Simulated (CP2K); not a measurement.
# NEXAFS of quinoline from linear-response TDDFT, part 2 of 2

Aim: the absorption lines of gas-phase quinoline (N K edge), atom by atom, and how they depend on functional, basis and the core-level correction.

CP2K 2026.2; core excitations of quinoline by linear-response TDDFT with core-valence separation.

So far. Step 4 (GW2X correction, N K edge): Against PBEh(45%) in aug-cc-pVDZ, the leading line moves by +4.59 eV, to 399.17 eV. Step 5 (Another functional, N K edge): Against PBEh(45%) in aug-cc-pVDZ, the leading line moves by -6.77 eV, to 387.81 eV; the strength of N5's goes from 0.0479 to 0.0339. The next line of N5 over the strength cut lies 2.60 eV higher, against 4.15.

### 6. Another basis, N K edge

Level of this step: core excitations by linear-response TDDFT with core-valence separation, all-electron GAPW, PBEh(45%) (CP2K).

Changed: basis from aug-cc-pVDZ to 6-31G*.

The input, run.inp:

```
&GLOBAL
  PROJECT mol
  RUN_TYPE ENERGY
  PRINT_LEVEL LOW
  PREFERRED_DIAG_LIBRARY SCALAPACK
&END GLOBAL
&FORCE_EVAL
  &DFT
    BASIS_SET_FILE_NAME EMSL_BASIS_SETS
    POTENTIAL_FILE_NAME POTENTIAL
    AUTO_BASIS RI_XAS MEDIUM
    CHARGE 0
    &MGRID
      CUTOFF 300
      REL_CUTOFF 50
      NGRIDS 5
    &END MGRID
    &QS
      METHOD GAPW
    &END QS
    &POISSON
      PERIODIC NONE
      PSOLVER WAVELET
    &END POISSON
    &SCF
      SCF_GUESS ATOMIC
      EPS_SCF 1.0E-07
      MAX_SCF 60
    &END SCF
    &XC
      &XC_FUNCTIONAL
        &HYB_GGA_XC_PBEH
          _BETA 0.45
        &END HYB_GGA_XC_PBEH
      &END XC_FUNCTIONAL
      &HF
        FRACTION 0.45
        &MEMORY
          MAX_MEMORY 6000
        &END MEMORY
      &END HF
    &END XC
    &XAS_TDP
      &DONOR_STATES
        DEFINE_EXCITED BY_INDEX
        ATOM_LIST 5
        STATE_TYPES 1s
        N_SEARCH 10
        LOCALIZE
      &END DONOR_STATES
      TAMM_DANCOFF T
      N_EXCITED 30
      GRID N 150 200
      &KERNEL
        RI_REGION 3
        &XC_FUNCTIONAL
          &HYB_GGA_XC_PBEH
            _BETA 0.45
          &END HYB_GGA_XC_PBEH
        &END XC_FUNCTIONAL
        &EXACT_EXCHANGE
          FRACTION 0.45
        &END EXACT_EXCHANGE
      &END KERNEL
    &END XAS_TDP
    &LOCALIZE
    &END LOCALIZE
  &END DFT
  &SUBSYS
    &CELL
      ABC 16 16 16
      PERIODIC NONE
    &END CELL
    &TOPOLOGY
      &CENTER_COORDINATES
      &END CENTER_COORDINATES
    &END TOPOLOGY
    &COORD
      C     2.095093    1.181612   -0.227648
      C     2.455916   -0.070907    0.329264
      C     1.493259   -1.021666    0.601277
      C     0.125442   -0.759436    0.326044
      N    -0.794829   -1.735034    0.607800
      C    -2.065769   -1.469180    0.342644
      C    -2.531106   -0.248060   -0.208635
      C    -1.615931    0.741974   -0.494702
      C    -0.240885    0.511254   -0.234809
      C     0.773476    1.468321   -0.503133
      H     2.869142    1.919212   -0.438969
      H     3.503941   -0.281773    0.542793
      H     1.746358   -1.992249    1.026835
      H    -2.780254   -2.264194    0.575224
      H    -3.595361   -0.109378   -0.395284
      H    -1.930747    1.697762   -0.916949
      H     0.492255    2.431741   -0.931752
    &END COORD
    &KIND C
      BASIS_SET 6-31G*
      POTENTIAL ALL
    &END KIND
    &KIND N
      BASIS_SET 6-31G*
      POTENTIAL ALL
    &END KIND
    &KIND H
      BASIS_SET 6-31G*
      POTENTIAL ALL
    &END KIND
  &END SUBSYS
&END FORCE_EVAL
```

Command:

```
$ OMP_NUM_THREADS=2 cp2k.psmp -i run.inp -o run.out
```

Numbers of over 12 decimals in the logs are rounded to 6 here.

Log:

```text
 [... SCF ...]
 Total energy:                                              -401.484339
 [...]
  # Start of calculations for donor state of type 1s for atom   5 of kind N
    The following localized MO(s) have been associated with the donor state(s)
    based on the overlap with the components of a minimal STO basis:
                                             Spin   MO index     overlap(sum)
                                                1          1          0.99612
    The next best overlap for spin 1 is 0.00000 for MO with index    1
    Mulliken population analysis retricted to the associated MO(s) yields:
                                                  Spin  MO index     charge
                                                     1         1      0.996
    Calculations done:
    First singlet XAS excitation energy (eV):                394.587823
  !===========================================================================!
  !     End of TDDFPT driven X-rays absorption spectroscopy calculations      !
  !===========================================================================!
 ENERGY| Total FORCE_EVAL ( QS ) energy [hartree]           -401.484339
```

The job ended after 98 s (2 threads of Arm Neoverse V1, shared host; peak memory 2.4 GiB; 2.6 min of CPU time).

Against PBEh(45%) in aug-cc-pVDZ, the leading line moves by +0.01 eV, to 394.59 eV. The next line of N5 over the strength cut lies 4.40 eV higher, against 4.15.

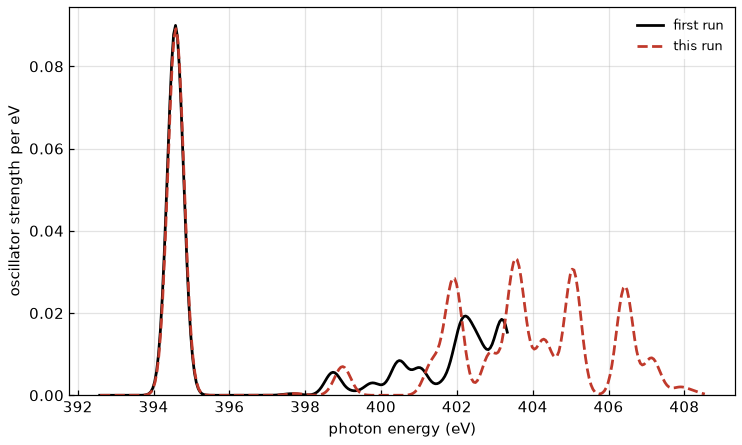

This run beside the first.

### 7. A changed run, N K edge

In this try the input is made faulty on purpose, to show what that does.

The input, run.inp:

```
&GLOBAL
  PROJECT mol
  RUN_TYPE ENERGY
  PRINT_LEVEL LOW
  PREFERRED_DIAG_LIBRARY SCALAPACK
&END GLOBAL
&FORCE_EVAL
  &DFT
    BASIS_SET_FILE_NAME EMSL_BASIS_SETS
    POTENTIAL_FILE_NAME POTENTIAL
    AUTO_BASIS RI_XAS MEDIUM
    CHARGE 0
    &MGRID
      CUTOFF 300
      REL_CUTOFF 50
      NGRIDS 5
    &END MGRID
    &QS
      METHOD GAPW
    &END QS
    &POISSON
      PERIODIC NONE
      PSOLVER WAVELET
    &END POISSON
    &SCF
      SCF_GUESS RESTART
      EPS_SCF 1.0E-07
      MAX_SCF 60
    &END SCF
    &XC
      &XC_FUNCTIONAL
        &HYB_GGA_XC_PBEH
          _BETA 0.45
        &END HYB_GGA_XC_PBEH
      &END XC_FUNCTIONAL
      &HF
        FRACTION 0.45
        &MEMORY
          MAX_MEMORY 6000
        &END MEMORY
      &END HF
    &END XC
    &XAS_TDP
      &DONOR_STATES
        DEFINE_EXCITED BY_INDEX
        ATOM_LIST 5
        STATE_TYPES 1s
        N_SEARCH 10
        LOCALIZE
      &END DONOR_STATES
      TAMM_DANCOFF T
      N_EXCITED 2
      GRID N 150 200
      &KERNEL
        RI_REGION 3
        &XC_FUNCTIONAL
          &HYB_GGA_XC_PBEH
            _BETA 0.45
          &END HYB_GGA_XC_PBEH
        &END XC_FUNCTIONAL
        &EXACT_EXCHANGE
          FRACTION 0.45
        &END EXACT_EXCHANGE
      &END KERNEL
    &END XAS_TDP
    &LOCALIZE
    &END LOCALIZE
  &END DFT
  &SUBSYS
    &CELL
      ABC 16 16 16
      PERIODIC NONE
    &END CELL
    &TOPOLOGY
      &CENTER_COORDINATES
      &END CENTER_COORDINATES
    &END TOPOLOGY
    &COORD
      C     2.095093    1.181612   -0.227648
      C     2.455916   -0.070907    0.329264
      C     1.493259   -1.021666    0.601277
      C     0.125442   -0.759436    0.326044
      N    -0.794829   -1.735034    0.607800
      C    -2.065769   -1.469180    0.342644
      C    -2.531106   -0.248060   -0.208635
      C    -1.615931    0.741974   -0.494702
      C    -0.240885    0.511254   -0.234809
      C     0.773476    1.468321   -0.503133
      H     2.869142    1.919212   -0.438969
      H     3.503941   -0.281773    0.542793
      H     1.746358   -1.992249    1.026835
      H    -2.780254   -2.264194    0.575224
      H    -3.595361   -0.109378   -0.395284
      H    -1.930747    1.697762   -0.916949
      H     0.492255    2.431741   -0.931752
    &END COORD
    &KIND C
      BASIS_SET aug-cc-pVDZ
      POTENTIAL ALL
    &END KIND
    &KIND N
      BASIS_SET aug-cc-pVDZ
      POTENTIAL ALL
    &END KIND
    &KIND H
      BASIS_SET aug-cc-pVDZ
      POTENTIAL ALL
    &END KIND
  &END SUBSYS
&END FORCE_EVAL
```

Log:

```text
 [... SCF ...]
 Total energy:                                              -401.536435
 [...]
  # Start of calculations for donor state of type 1s for atom   5 of kind N
    The following localized MO(s) have been associated with the donor state(s)
    based on the overlap with the components of a minimal STO basis:
                                             Spin   MO index     overlap(sum)
                                                1          1          0.99000
    The next best overlap for spin 1 is 0.00000 for MO with index    1
    Mulliken population analysis retricted to the associated MO(s) yields:
                                                  Spin  MO index     charge
                                                     1         1      0.990
    Calculations done:
    First singlet XAS excitation energy (eV):                394.577357
  !===========================================================================!
  !     End of TDDFPT driven X-rays absorption spectroscopy calculations      !
  !===========================================================================!
 ENERGY| Total FORCE_EVAL ( QS ) energy [hartree]           -401.536435
```

It took 74 s on 2 threads; peak memory 5.4 GiB; 2.3 min of CPU time.

The input has a fault: far too few excited states. Against PBEh(45%) in aug-cc-pVDZ, the leading lines stay where they were.

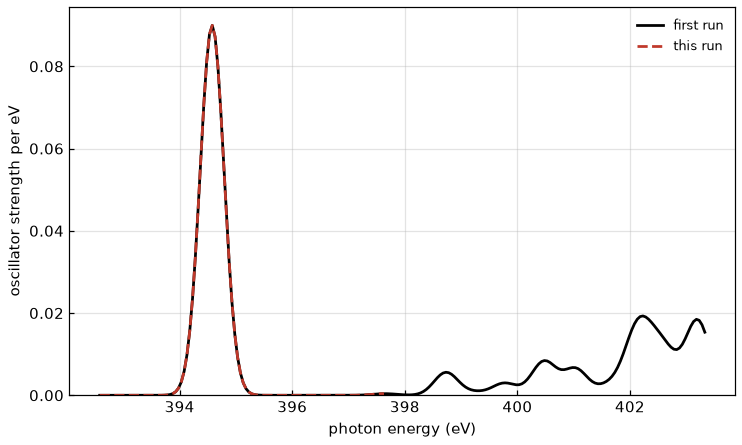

This run beside the first.

### 8. The N K edge level by level

```
           level  exact exchange (%)  N5 (eV)
            PBE0                  25   387.81
       PBEh(45%)                  45   394.58
PBEh(45%) + GW2X                  45   399.17
```

Leading lines.

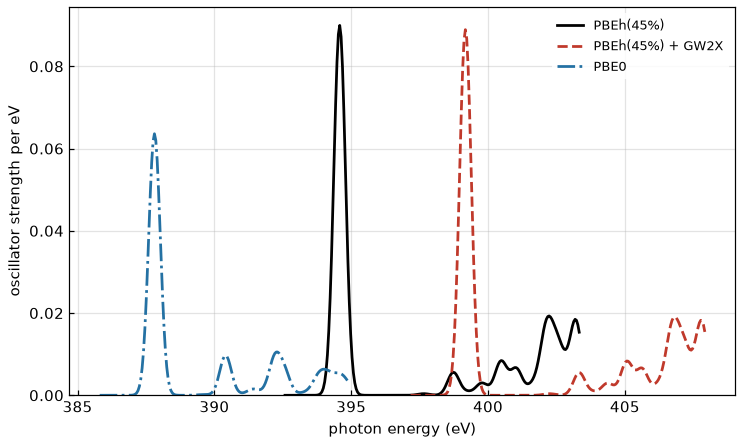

The spectrum at each level.

### 9. Summary of results

- N 1s ionisation energy, PBEh(45%) + GW2X: N5 405.16 eV
- N K edge, leading lines, PBEh(45%) + GW2X: N5 399.17 eV

**Reading.** At the N K edge the leading line of N5 moves from 387.8 eV (PBE0) to 394.6 eV (PBEh(45%)); with GW2X it lies at 399.2 eV (PBEh(45%)). Lines are vertical, at one geometry, with no vibrational structure. GW2X ionisation energies and lines can be off by 1 to 2 eV either way, and a good line position may hide errors that cancel. These values hold no scalar relativity, about 0.2 eV for N 1s. Rydberg lines, and the discretised continuum above threshold, depend on the basis and the box.

[Banner, clock and machine lines of the logs are left out without a mark of their own.]

[Logs are printed without paths, hosts, clocks, repeated set-up lines and the standing remarks that a program may print on its own settings, such as how far it seeks lower states.]

[Hosts, paths, dates, database ids (printed as entryN), source tags and the programs' standing remarks are cut or masked in the printed files.]
